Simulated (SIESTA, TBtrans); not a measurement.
# 9 atomic layers of GaSb(001), Sb-terminated, between Mo(100) leads (relaxed at zero bias, lead layers held): electron transport

A study of how the conductance of 9 atomic layers of GaSb(001), Sb-terminated, between Mo(100) leads (relaxed at zero bias, lead layers held) changes with the level of theory. The current runs along the third cell vector; the first and last atoms are layers of the leads.

Main program and level: SIESTA 5.4.2 and TBtrans 5.4.2; PBE, numerical atomic orbitals (DZP), PseudoDojo norm-conserving files converted to PSML; other levels are named step by step, in the first sound run; inputs show where later runs differ.

**1. Set-up**

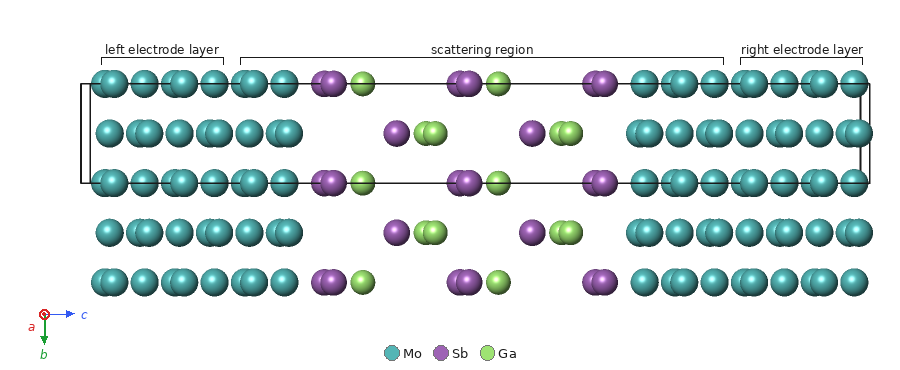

The starting structure, seen from the side, with the c axis across the page (molybdenum teal, antimony purple, gallium green). 1×2×1 cells are drawn. Some periodic images of atoms are drawn too.

The cell holds 35 atoms: 26 Mo, 5 Sb and 4 Ga. Cell: a = 4.469 Å, b = 4.469 Å, c = 35.254 Å, α = 90.0°, β = 90.0°, γ = 90.0°. Regions: left electrode layer, 8 atoms (8 Mo); scattering region, 19 atoms (10 Mo, 5 Sb and 4 Ga); right electrode layer, 8 atoms (8 Mo). The structure's axis is c.

**2. Relaxing the channel**

The cell was put together by a script, and a conductance hangs on how the channel binds, so the channel relaxes first, in a cell of fixed length. The input lists the atoms that are held; the electrode layers are among them, since they must match the electrode run.

RELAX.fdf

```
SystemLabel RELAX
NumberOfAtoms 35
NumberOfSpecies 3
%block ChemicalSpeciesLabel
  1 42 Mo
  2 51 Sb
  3 31 Ga
%endblock ChemicalSpeciesLabel
LatticeConstant 1.0 Ang
%block LatticeVectors
  4.468915 0.000000 0.000000
  0.000000 4.468915 0.000000
  0.000000 0.000000 35.253510
%endblock LatticeVectors
AtomicCoordinatesFormat Ang
%block AtomicCoordinatesAndAtomicSpecies
  0.000000 0.000000 0.790000 1
  2.234457 2.234457 0.790000 1
  2.234457 0.000000 2.370000 1
  0.000000 2.234457 2.370000 1
  0.000000 0.000000 3.950000 1
  2.234457 2.234457 3.950000 1
  2.234457 0.000000 5.530000 1
  0.000000 2.234457 5.530000 1
  0.000000 0.000000 7.110000 1
  2.234457 2.234457 7.110000 1
  2.234457 0.000000 8.690000 1
  0.000000 2.234457 8.690000 1
  0.000000 0.000000 10.706755 2
  2.234457 0.000000 12.239255 3
  2.234457 2.234457 13.771755 2
  0.000000 2.234457 15.304255 3
  0.000000 0.000000 16.836755 2
  2.234457 0.000000 18.369255 3
  2.234457 2.234457 19.901755 2
  0.000000 2.234457 21.434255 3
  0.000000 0.000000 22.966755 2
  2.234457 0.000000 24.983510 1
  0.000000 2.234457 24.983510 1
  0.000000 0.000000 26.563510 1
  2.234457 2.234457 26.563510 1
  2.234457 0.000000 28.143510 1
  0.000000 2.234457 28.143510 1
  0.000000 0.000000 29.723510 1
  2.234457 2.234457 29.723510 1
  2.234457 0.000000 31.303510 1
  0.000000 2.234457 31.303510 1
  0.000000 0.000000 32.883510 1
  2.234457 2.234457 32.883510 1
  2.234457 0.000000 34.463510 1
  0.000000 2.234457 34.463510 1
%endblock AtomicCoordinatesAndAtomicSpecies
XC.Functional GGA
XC.Authors PBE
PAO.BasisSize DZP
PAO.EnergyShift 0.01 Ry
PAO.SplitNorm 0.15
Mesh.Cutoff 200 Ry
ElectronicTemperature 1200 K
Spin non-polarized
MaxSCFIterations 100
SCF.MustConverge false
SCF.DM.Tolerance 0.001
SCF.H.Tolerance 0.01 eV
SCF.Mixer.Method Pulay
SCF.Mixer.Weight 0.1
SCF.Mixer.History 8
WriteMullikenPop 1
%block kgrid.MonkhorstPack
  3 0 0 0.0
  0 3 0 0.0
  0 0 1 0.0
%endblock kgrid.MonkhorstPack
MD.TypeOfRun Broyden
MD.Steps 14
MD.MaxForceTol 0.1 eV/Ang
MD.MaxDispl 0.15 Ang
Geometry.Must.Converge false
WriteForces true
WriteMDXmol true
%block Geometry.Constraints
  atom [1 -- 8]
  atom [28 -- 35]
%endblock Geometry.Constraints
```

The run is started by

```
> OMP_NUM_THREADS=1 mpirun -n 4 siesta RELAX.fdf > relax.out
```

The log of the run:

```text
[set-up: chosen lines alone; mixer, timer, moment and ruler lines and repeats of a warning are left out throughout]
                           *  WELCOME TO SIESTA  *
reinit: Reading from file RELAX.fdf
reinit: System Label: RELAX
Semicore shell(s) with  8 electrons included in the valence for Mo
Semicore shell(s) with 10 electrons included in the valence for Sb
Semicore shell(s) with 10 electrons included in the valence for Ga
%block PAO.Basis                 # Define Basis set
# WARNING: This information might be incomplete!
Mo                    5                    # Species label, number of l-shells
 n=4   0   1                         # n, l, Nzeta
   2.931
   1.000
 n=5   0   2                         # n, l, Nzeta
   7.780      5.825
   1.000      1.000
 n=4   1   1                         # n, l, Nzeta
   3.346
   1.000
 n=5   1   1                         # n, l, Nzeta
   7.780
   1.000
 n=4   2   2                         # n, l, Nzeta
   5.681      3.889
   1.000      1.000
Sb                    4                    # Species label, number of l-shells
 n=5   0   2                         # n, l, Nzeta
   5.307      3.824
   1.000      1.000
 n=5   1   2                         # n, l, Nzeta
   6.817      4.987
   1.000      1.000
 n=4   2   1                         # n, l, Nzeta
   3.101
   1.000
 n=5   2   1                         # n, l, Nzeta
   6.817
   1.000
Ga                    4                    # Species label, number of l-shells
 n=4   0   2                         # n, l, Nzeta
   5.761      4.135
   1.000      1.000
 n=4   1   2                         # n, l, Nzeta
   7.969      5.866
   1.000      1.000
 n=3   2   1                         # n, l, Nzeta
   3.094
   1.000
 n=4   2   1                         # n, l, Nzeta
   7.969
   1.000
%endblock PAO.Basis
siesta: System type = bulk
initatomlists: Number of atoms, orbitals, and projectors:     35   656   630
redata: Spin configuration                          = none
redata: Mesh Cutoff                                 =   200.0000 Ry
redata: Max. number of SCF Iter                     =      100
Total number of electrons:   491.000000
siesta: k-grid: Number of k-points = 5
  [ 1 -- 8 ]
  [ 28 -- 35 ]
                        Begin Broyden opt. move =      0
Attempting to read DM from file... Failed...
InitMesh: MESH = 40 x 40 x 300 = 480000
InitMesh: Mesh cutoff (required, used) =   200.000   200.143 Ry
[...]
iscf     Eharris(eV)        E_KS(eV)     FreeEng(eV)     dDmax    Ef(eV) dHmax(eV)
   scf:    1   -69698.265278   -70187.075136   -70187.810372  0.922339 -2.296792 70.548703
   scf:    2    24392.960205   -40019.330431   -40020.302344  2.590745 -5.025593**********
   scf:    3   -63301.969706   -69869.947919   -69870.689529  2.773820 -2.938364130.533601
   scf:    4   -70490.333001   -70339.157342   -70339.691231  0.331258 -2.776916 34.309510
   scf:    5   -70378.570963   -70362.880628   -70363.462552  0.091278 -2.842669 21.131778
   scf:    6   -70369.105832   -70374.577331   -70375.299813  0.187508 -3.071617 15.957430
   scf:    7   -70374.248572   -70376.703984   -70377.440948  0.037636 -3.096247 10.430068
   scf:    8   -70384.592613   -70382.335960   -70383.199154  0.156066 -3.471667 11.653146
   scf:    9   -70386.209992   -70385.494418   -70386.346551  0.047170 -3.516199  2.694985
   scf:   10   -70385.227024   -70385.473642   -70386.336942  0.017602 -3.521063  2.785013
   scf:   11   -70385.705389   -70385.644241   -70386.505685  0.006808 -3.524878  1.182283
   scf:   12   -70385.612689   -70385.677404   -70386.533111  0.006358 -3.527846  0.826747
[... 134 or more further cycles, with the geometry moves between them ...]
   scf:   16   -70386.448212   -70386.448223   -70387.287717  0.000301 -3.535336  0.014188
   scf:   17   -70386.448136   -70386.448184   -70387.287724  0.000178 -3.535311  0.008743
SCF Convergence by DM+H criterion
max |DM_out - DM_in|         :     0.0001778928
max |H_out - H_in|      (eV) :     0.0087432867
SCF cycle converged after 17 iterations
[...]
siesta: E_KS(eV) =           -70386.4482
[...]
Max    0.133618    constrained
[...]
Begin Broyden opt. move =      9
[...]
InitMesh: MESH = 40 x 40 x 300 = 480000
InitMesh: Mesh cutoff (required, used) =   200.000   200.143 Ry
[...]
iscf     Eharris(eV)        E_KS(eV)     FreeEng(eV)     dDmax    Ef(eV) dHmax(eV)
   scf:    1   -70385.587721   -70386.224438   -70387.067940  0.010293 -3.516265  2.334896
   scf:    2   -65233.431593   -68673.155057   -68674.113268  0.923493 -3.900365266.139488
   scf:    3   -70407.605497   -70384.209619   -70385.023727  0.915339 -3.552345  8.081695
   scf:    4   -70386.175518   -70386.233764   -70387.073651  0.019774 -3.558761  2.208063
   scf:    5   -70386.304716   -70386.425918   -70387.261707  0.010091 -3.535481  0.792386
   scf:    6   -70386.446925   -70386.450848   -70387.288888  0.004642 -3.535598  0.186554
   scf:    7   -70386.450892   -70386.452056   -70387.290593  0.001422 -3.535977  0.100082
   scf:    8   -70386.452045   -70386.452139   -70387.290776  0.000284 -3.536217  0.038552
   scf:    9   -70386.452421   -70386.452297   -70387.290835  0.000159 -3.536184  0.014319
   scf:   10   -70386.452333   -70386.452317   -70387.290845  0.000071 -3.536168  0.006168
SCF Convergence by DM+H criterion
max |DM_out - DM_in|         :     0.0000707103
max |H_out - H_in|      (eV) :     0.0061684536
SCF cycle converged after 10 iterations
[...]
siesta: E_KS(eV) =           -70386.4523
[...]
Max    0.089518    constrained
[...]
outcoor: Relaxed atomic coordinates (Ang):
[...]
siesta: Final energy (eV):
siesta:  Band Struct. =  -13077.675052
siesta:       Kinetic =   29723.490490
siesta:       Hartree =   92415.751799
siesta:         Edftu =       0.000000
siesta:       Eso     =       0.000000
siesta:    Ext. field =       0.000000
siesta:         Exch. =  -11792.793263
siesta:         Corr. =    -855.648358
siesta:     Bulk bias =       0.000000
siesta:   Exch.-corr. =  -12648.441621
siesta:  Ion-electron = -216730.587271
siesta:       Ion-ion =   36853.334286
siesta:       Ekinion =       0.000000
siesta: D3 dispersion =       0.000000
siesta:         Total =  -70386.452317
siesta:         Fermi =      -3.536168
[...]
WARNING: BASIS_ENTHALPY and BASIS_HARRIS_ENTHALPY files are deprecated. They will be removed in future releases.
[...]
Job completed
Job completed
```

Run time: 11 min. Hardware: 4 MPI ranks of Arm Neoverse V1, shared host; peak memory 1.3 GiB.

Step by step:

```
step  energy less that of the first step (eV)
   1                                   0.0000
   2                                  -0.1704
   3                                  -0.5762
   4                                  -0.6378
   5                                  -0.6654
   6                                  -0.6737
   7                                  -0.7261
   8                                  -0.7293
   9                                  -0.7369
```

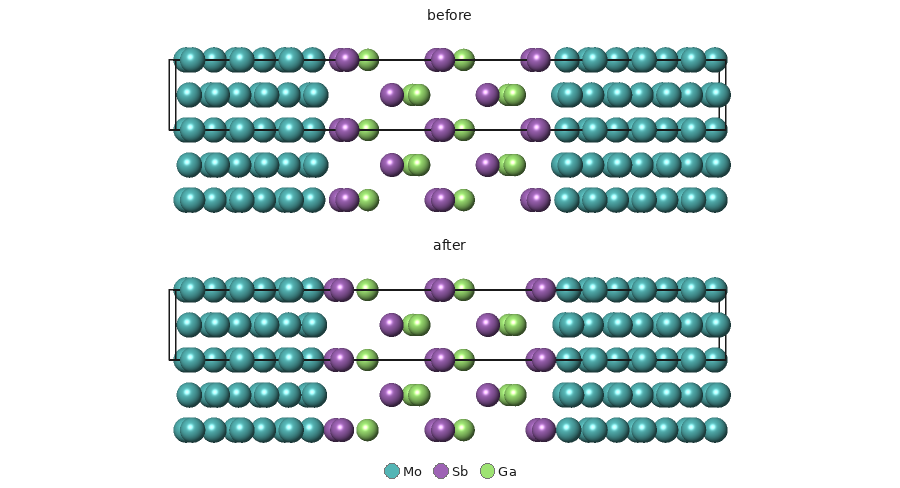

The structure before and after the relaxation, drawn at the same scale.

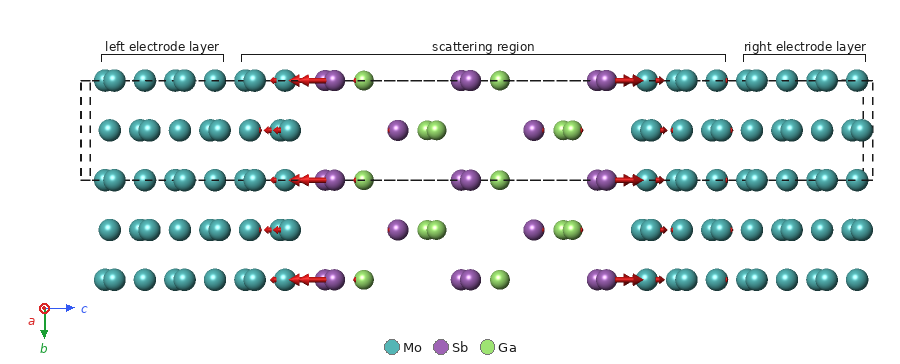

Displacements in the relaxation, exaggerated; the longest in the cell stands for 0.34 Å. 1×2×1 cells are drawn. Some periodic images of atoms are drawn too.

The atoms that moved most (Å):

```
atom     dx     dy      dz  length
Sb21  0.000  0.000   0.339   0.339
Sb13  0.000  0.000  -0.335   0.335
Mo22  0.000  0.000   0.109   0.109
Mo12  0.000  0.000  -0.094   0.094
Mo23  0.000  0.000   0.087   0.087
Mo11  0.000  0.000  -0.075   0.075
Ga20  0.000  0.000   0.037   0.037
Mo10  0.000  0.000   0.037   0.037
```

The relaxed structure:

```xyz
35
Lattice="4.4689 0.0000 0.0000 0.0000 4.4689 0.0000 0.0000 0.0000 35.2535" Properties=species:S:1:pos:R:3 pbc="T T T"
Mo    0.0000    0.0000    0.7900
Mo    2.2345    2.2345    0.7900
Mo    2.2345    0.0000    2.3700
Mo    0.0000    2.2345    2.3700
Mo    0.0000    0.0000    3.9500
Mo    2.2345    2.2345    3.9500
Mo    2.2345    0.0000    5.5300
Mo    0.0000    2.2345    5.5300
Mo    0.0000    0.0000    7.1068
Mo    2.2345    2.2345    7.1469
Mo    2.2345    0.0000    8.6149
Mo    0.0000    2.2345    8.5965
Sb    0.0000    0.0000   10.3717
Ga    2.2345    0.0000   12.2033
Sb    2.2345    2.2345   13.7483
Ga    0.0000    2.2345   15.3127
Sb    0.0000    0.0000   16.8365
Ga    2.2345    0.0000   18.3608
Sb    2.2345    2.2345   19.9248
Ga    0.0000    2.2345   21.4714
Sb    0.0000    0.0000   23.3060
Mo    2.2345    0.0000   25.0924
Mo    0.0000    2.2345   25.0702
Mo    0.0000    0.0000   26.5722
Mo    2.2345    2.2345   26.5343
Mo    2.2345    0.0000   28.1743
Mo    0.0000    2.2345   28.1796
Mo    0.0000    0.0000   29.7235
Mo    2.2345    2.2345   29.7235
Mo    2.2345    0.0000   31.3035
Mo    0.0000    2.2345   31.3035
Mo    0.0000    0.0000   32.8835
Mo    2.2345    2.2345   32.8835
Mo    2.2345    0.0000   34.4635
Mo    0.0000    2.2345   34.4635
```

This step gave:

```yaml
free_energy: -70387.2908 eV
fermi_energy: -3.536 eV
orbitals: 656
largest_force_component_on_a_free_atom: 0.08952 eV/Å
geometry_steps: 10
```

The path lists 9 of the run's 10 geometries; the energy of the last one is missing from the table. From the first geometry to the last the energy changes by -0.741 eV.

**3. One principal layer of the lead**

This step: PBE, numerical atomic orbitals (DZP), PseudoDojo norm-conserving files converted to PSML; periodic bulk run (SIESTA 5.4.2).

System of this step: principal layer of the lead. The cell holds 8 atoms: 8 Mo. Cell: a = 4.469 Å, b = 4.469 Å, c = 6.320 Å, α = 90.0°, β = 90.0°, γ = 90.0°. The structure's axis is c.

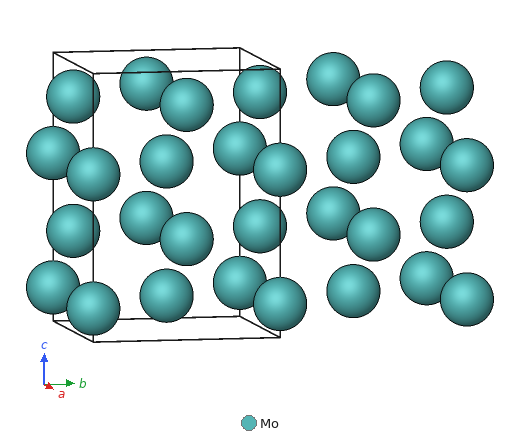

The cell of this step (molybdenum teal). 1×2×1 cells are drawn. Some periodic images of atoms are drawn too.

First the electrode alone: a periodic run of one principal layer, saved for the self-energies. Its Fermi level is the reference for all that follows.

ELEC.fdf

```
SystemLabel ELEC
NumberOfAtoms 8
NumberOfSpecies 3
%block ChemicalSpeciesLabel
  1 42 Mo
  2 51 Sb
  3 31 Ga
%endblock ChemicalSpeciesLabel
LatticeConstant 1.0 Ang
%block LatticeVectors
  4.468915 0.000000 0.000000
  0.000000 4.468915 0.000000
  0.000000 0.000000 6.320000
%endblock LatticeVectors
AtomicCoordinatesFormat Ang
%block AtomicCoordinatesAndAtomicSpecies
  0.000000 0.000000 0.790000 1
  2.234457 2.234457 0.790000 1
  2.234457 0.000000 2.370000 1
  0.000000 2.234457 2.370000 1
  0.000000 0.000000 3.950000 1
  2.234457 2.234457 3.950000 1
  2.234457 0.000000 5.530000 1
  0.000000 2.234457 5.530000 1
%endblock AtomicCoordinatesAndAtomicSpecies
XC.Functional GGA
XC.Authors PBE
PAO.BasisSize DZP
PAO.EnergyShift 0.01 Ry
PAO.SplitNorm 0.15
Mesh.Cutoff 300 Ry
ElectronicTemperature 300 K
Spin non-polarized
MaxSCFIterations 200
SCF.MustConverge true
SCF.DM.Tolerance 0.0001
SCF.H.Tolerance 0.001 eV
SCF.Mixer.Method Pulay
SCF.Mixer.Weight 0.05
SCF.Mixer.History 10
WriteMullikenPop 1
%block kgrid.MonkhorstPack
  6 0 0 0.0
  0 6 0 0.0
  0 0 16 0.0
%endblock kgrid.MonkhorstPack
Diag.ParallelOverK true
TS.HS.Save true
TS.DE.Save true
```

The run is started by

```
> OMP_NUM_THREADS=1 mpirun -n 4 siesta ELEC.fdf > periodic.lead.out
```

The log of the run:

```text
[set-up: chosen lines alone; mixer, timer, moment and ruler lines and repeats of a warning are left out throughout]
                           *  WELCOME TO SIESTA  *
reinit: Reading from file ELEC.fdf
reinit: System Label: ELEC
Semicore shell(s) with  8 electrons included in the valence for Mo
Semicore shell(s) with 10 electrons included in the valence for Sb
Semicore shell(s) with 10 electrons included in the valence for Ga
%block PAO.Basis                 # Define Basis set
# WARNING: This information might be incomplete!
Mo                    5                    # Species label, number of l-shells
 n=4   0   1                         # n, l, Nzeta
   2.931
   1.000
 n=5   0   2                         # n, l, Nzeta
   7.780      5.825
   1.000      1.000
 n=4   1   1                         # n, l, Nzeta
   3.346
   1.000
 n=5   1   1                         # n, l, Nzeta
   7.780
   1.000
 n=4   2   2                         # n, l, Nzeta
   5.681      3.889
   1.000      1.000
Sb                    4                    # Species label, number of l-shells
 n=5   0   2                         # n, l, Nzeta
   5.307      3.824
   1.000      1.000
 n=5   1   2                         # n, l, Nzeta
   6.817      4.987
   1.000      1.000
 n=4   2   1                         # n, l, Nzeta
   3.101
   1.000
 n=5   2   1                         # n, l, Nzeta
   6.817
   1.000
Ga                    4                    # Species label, number of l-shells
 n=4   0   2                         # n, l, Nzeta
   5.761      4.135
   1.000      1.000
 n=4   1   2                         # n, l, Nzeta
   7.969      5.866
   1.000      1.000
 n=3   2   1                         # n, l, Nzeta
   3.094
   1.000
 n=4   2   1                         # n, l, Nzeta
   7.969
   1.000
%endblock PAO.Basis
siesta: System type = bulk
initatomlists: Number of atoms, orbitals, and projectors:      8   152   144
redata: Spin configuration                          = none
redata: Mesh Cutoff                                 =   300.0000 Ry
redata: Max. number of SCF Iter                     =      200
Total number of electrons:   112.000000
siesta: k-grid: Number of k-points = 312
Attempting to read DM from file... Failed...
InitMesh: MESH = 48 x 48 x 72 = 165888
InitMesh: Mesh cutoff (required, used) =   300.000   318.846 Ry
[...]
iscf     Eharris(eV)        E_KS(eV)     FreeEng(eV)     dDmax    Ef(eV) dHmax(eV)
   scf:    1   -15228.026392   -15282.080019   -15282.086068  0.473146 -1.941998  6.671241
   scf:    2   -15285.446603   -15283.779786   -15283.787186  0.041579 -2.069887  6.099442
   scf:    3   -15297.134639   -15292.533700   -15292.544712  0.371680 -3.377809  0.167185
   scf:    4   -15292.480397   -15292.524088   -15292.534600  0.028680 -3.270029  0.376602
   scf:    5   -15292.563736   -15292.546920   -15292.557836  0.012454 -3.362046  0.092857
   scf:    6   -15292.549168   -15292.548451   -15292.559475  0.004490 -3.390117  0.005574
   scf:    7   -15292.548478   -15292.548469   -15292.559480  0.000588 -3.388213  0.004340
   scf:    8   -15292.548470   -15292.548470   -15292.559481  0.000041 -3.388457  0.003493
   scf:    9   -15292.548469   -15292.548469   -15292.559481  0.000014 -3.388521  0.003238
mix: Pulay -- inversion failed, > SVD [rank/size] 3 / 8
   scf:   10   -15292.548465   -15292.548468   -15292.559484  0.000174 -3.389556  0.000514
   scf:   11   -15292.548468   -15292.548468   -15292.559484  0.000011 -3.389479  0.000284
SCF Convergence by DM+H criterion
max |DM_out - DM_in|         :     0.0000109131
max |H_out - H_in|      (eV) :     0.0002837422
SCF cycle converged after 11 iterations
[...]
siesta: E_KS(eV) =           -15292.5485
[...]
Max    0.000007    constrained
[...]
siesta: Final energy (eV):
siesta:  Band Struct. =   -3197.837389
siesta:       Kinetic =    4821.119728
siesta:       Hartree =    1931.747087
siesta:         Edftu =       0.000000
siesta:       Eso     =       0.000000
siesta:    Ext. field =       0.000000
siesta:         Exch. =   -2067.482586
siesta:         Corr. =    -172.708916
siesta:     Bulk bias =       0.000000
siesta:   Exch.-corr. =   -2240.191502
siesta:  Ion-electron =   -9558.795292
siesta:       Ion-ion =  -10246.428489
siesta:       Ekinion =       0.000000
siesta: D3 dispersion =       0.000000
siesta:         Total =  -15292.548468
siesta:         Fermi =      -3.389479
[...]
WARNING: BASIS_ENTHALPY and BASIS_HARRIS_ENTHALPY files are deprecated. They will be removed in future releases.
[...]
Mulliken Atomic Populations:
Atom #   charge [q] valence [e]  Species
     1     0.000001   13.999999  Mo
     2    -0.000001   14.000001  Mo
     3     0.000000   14.000000  Mo
     4     0.000000   14.000000  Mo
     5     0.000001   13.999999  Mo
     6    -0.000001   14.000001  Mo
     7     0.000000   14.000000  Mo
     8     0.000000   14.000000  Mo
--------------------
 Total     0.000000
[...]
Job completed
Job completed
```

Run time: 34 s. Hardware: 4 MPI ranks; peak memory 0.98 GiB.

This step gave:

```yaml
free_energy: -15292.5595 eV
fermi_energy: -3.389 eV
orbitals: 152
largest_coupling_past_the_next_principal_layer: 4.31e-7 eV
```

SIESTA lists orbital radii in bohr. The longest on the lead's atoms, 7.78 bohr, is 4.12 Å, so two such orbitals overlap up to 8.23 Å; the nearest atoms of layers two apart are 8.21 Å apart. The projectors of the pseudopotentials let the Hamiltonian reach a little farther than the overlap.

The open system couples each principal layer to its neighbours alone. The stored Hamiltonian's elements past the next layer are 4.3e-7 eV at most, small enough to leave out.

(Part 1 of 3 ends here.)

[Logs are printed without paths, hosts, clocks, repeated set-up lines and the standing remarks that a program may print on its own settings, such as how far it seeks lower states.]

[Hosts, paths, dates, database ids (printed as entryN), source tags and the programs' standing remarks are cut or masked in the printed files.]

[The hand estimate by Mott's formula is printed only where it lies within 25 % of the full integral.]
